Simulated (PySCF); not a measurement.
NMR shielding calculation, with input and output: C$_{4}$H$_{8}$GeO

C$_{4}$H$_{8}$GeO, computed with GIAO PBE0/def2-TZVP NMR shielding, non-relativistic, gas phase (PySCF 2.14.0).

The geometry comes from this level: GFN2-xTB. Figures and captions count atoms from 1; the log counts them from 0 in places.

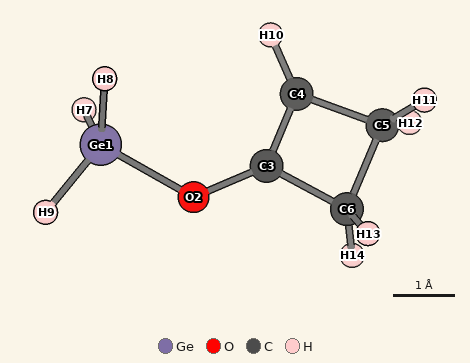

*The structure (ball-and-stick view, seen at a tilt; atoms are numbered from 1 in the order of the input). Sticks mark near contacts.*

Bond lengths as drawn: C–C 1.33 to 1.55 Å, C–H 1.08 to 1.09 Å, C–O 1.34 Å, Ge–H 1.49 to 1.50 Å and Ge–O 1.76 Å.

Key numbers

- outcome: converged
- total energy: −2308.969751 hartree
- HOMO: −6.29 eV
- LUMO: 0.24 eV
- dipole moment: 1.12 D
- isotropic shielding, Ge: 1459.4 ppm
- isotropic shielding, O: 230.1 ppm
- isotropic shielding, C: 26.9 to 169.2 ppm
- isotropic shielding, H: 26.7 to 29.9 ppm
- hardware: 1 CPU thread, shared host
- wall time: 41 s
- peak memory: 1 GiB

Settings chosen away from the usual ones: PBE0/def2-TZVP. Spin–orbit coupling is left out, which matters for the heavy atoms.

Input file
```
{"job": {"kind": "nmr", "xc": "PBE0", "basis": "def2-TZVP", "pop": false}, "charge": 0, "multiplicity": 1}
Ge     2.654970     0.040828     0.531919
O      1.110223     0.859999     0.334467
C     -0.103544     0.284163     0.290006
C     -0.600324    -0.948129     0.366766
C     -2.026291    -0.480336     0.212648
C     -1.441947     0.953539     0.115056
H      2.854184    -0.923691    -0.599995
H      2.674236    -0.678879     1.848555
H      3.569366     1.213936     0.482141
H     -0.165288    -1.924177     0.492359
H     -2.666214    -0.649403     1.077801
H     -2.538337    -0.823844    -0.685212
H     -1.733168     1.630158     0.916363
H     -1.588543     1.445362    -0.844989
```

The first line tells a small driver script what to run in PySCF; the rest is the geometry in Å.

Launch command:
```bash
OMP_NUM_THREADS=1 python <driver script> task.json out
```

Log
```
coarse grid: 53096 points
cycle   1  E = -2308.8563059670  dE =  3.287e-01  |g| = 9.159e-01  |ddm| = 3.008e+00
cycle   2  E = -2308.7141793721  dE =  1.421e-01  |g| = 1.309e+00  |ddm| = 1.862e+00
cycle   3  E = -2308.9611264110  dE = -2.469e-01  |g| = 2.126e-01  |ddm| = 1.432e+00
cycle   4  E = -2308.9690884126  dE = -7.962e-03  |g| = 5.526e-02  |ddm| = 2.055e-01
cycle   5  E = -2308.9696521335  dE = -5.637e-04  |g| = 2.140e-02  |ddm| = 5.628e-02
cycle   6  E = -2308.9697525459  dE = -1.004e-04  |g| = 4.386e-03  |ddm| = 1.610e-02
cycle   7  E = -2308.9697564186  dE = -3.873e-06  |g| = 8.014e-04  |ddm| = 3.732e-03
final grid: 112056 points
cycle   8  E = -2308.9697512438  dE =  3.743e-08  |g| = 1.033e-03  |ddm| = 4.057e-03
cycle   9  E = -2308.9697510180  dE =  2.258e-07  |g| = 1.457e-03  |ddm| = 1.973e-03
cycle  10  E = -2308.9697514894  dE = -4.714e-07  |g| = 1.698e-04  |ddm| = 1.152e-03
cycle  11  E = -2308.9697514944  dE = -5.013e-09  |g| = 2.421e-05  |ddm| = 1.653e-04
cycle  12  E = -2308.9697514945  dE = -1.087e-10  |g| = 8.016e-06  |ddm| = 2.558e-05
```

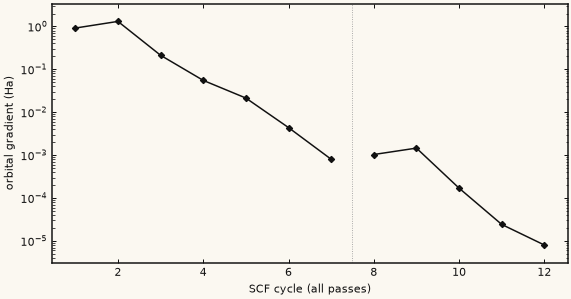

*Convergence of the self-consistent field: orbital gradient against the SCF cycle. The dotted line marks the change from a coarse to the final integration grid.*

The first 7 cycles use a coarse grid, the final grid takes over at cycle 8, and the field converges after 12 cycles in all.

```
converged SCF energy = -2308.9697514945

GIAO shielding tensors (ppm)
atom      isotropic    diamagn.    paramagn.     s11        s22        s33       span
  0 Ge    1459.388    2760.363   -1300.975   1349.993   1367.004   1661.167    311.173
  1 O      230.141     385.703    -155.562    123.656    264.645    302.121    178.465
  2 C       26.895     249.393    -222.498    -71.686     51.529    100.844    172.530
  3 C       89.030     260.663    -171.633     12.628    115.642    138.821    126.193
  4 C      169.193     244.700     -75.507    151.025    168.971    187.584     36.559
  5 C      152.876     246.998     -94.122    137.247    153.139    168.241     30.994
  6 H       26.691      29.824      -3.133     20.330     22.538     37.204     16.874
  7 H       26.688      29.451      -2.764     20.327     22.512     37.224     16.897
  8 H       26.998      29.118      -2.120     20.077     22.770     38.147     18.070
  9 H       27.357      33.876      -6.519     24.528     26.391     31.152      6.624
 10 H       29.898      29.439       0.458     26.385     27.422     35.886      9.500
 11 H       29.911      29.790       0.121     26.404     27.405     35.923      9.519
 12 H       29.242      29.935      -0.693     26.286     27.385     34.054      7.768
 13 H       29.222      30.316      -1.094     26.317     27.364     33.986      7.669
```

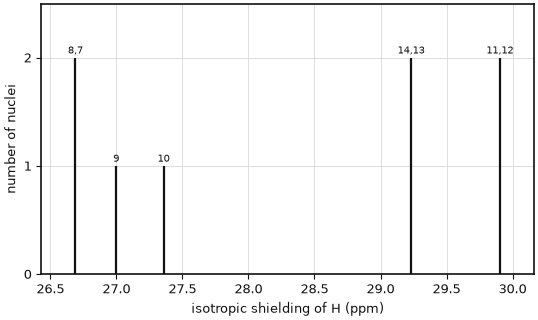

*Isotropic shieldings of the hydrogen nuclei in this fixed geometry, labelled by atom number; shielding grows to the right, so chemical shift grows to the left.*

The least shielded is H8 (26.7 ppm), the most shielded H12 (29.9 ppm).

Hardware: one thread of Arm Neoverse V1. The machine was shared with other jobs.
